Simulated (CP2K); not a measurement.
# 4-mercaptopyridine: bond lengths and angles

4-mercaptopyridine (C₅H₅NS), its geometry optimised with PBE in CP2K. Hydrogen atoms carry no label.

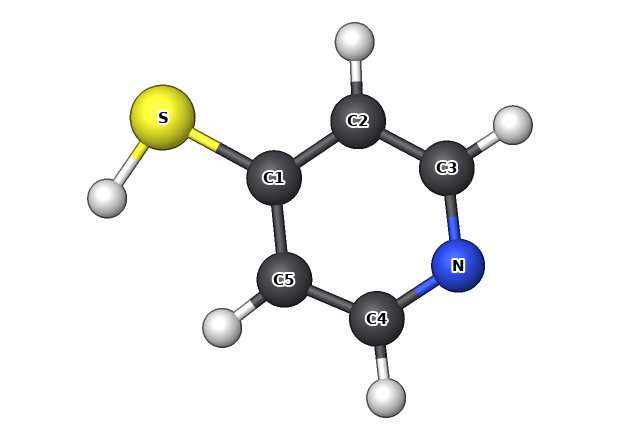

All atoms other than hydrogen lie in one plane, to within 0.01 Å. Among the bonds without hydrogen the shortest is a C–N bond with 1.345 Å, the longest an S–C bond with 1.761 Å.

| bond | length (Å) |
| --- | --- |
| S–C1 | 1.761 |
| C1–C2 | 1.404 |
| C1–C5 | 1.403 |
| C2–C3 | 1.394 |
| C3–N | 1.345 |
| N–C4 | 1.345 |
| C4–C5 | 1.396 |

| angle | degrees |
| --- | --- |
| S–C1–C2 | 118.2 |
| S–C1–C5 | 124.1 |
| C2–C1–C5 | 117.7 |
| C1–C2–C3 | 118.8 |
| C2–C3–N | 124.4 |
| C3–N–C4 | 116.0 |
| N–C4–C5 | 124.5 |
| C1–C5–C4 | 118.6 |

Cost of the run (CP2K, relaxation, PBE, C5H5NS, 12 atoms, basis TZV2P-MOLOPT): 7.9 min of wall time on 2 threads of Arm Neoverse V1, shared host.
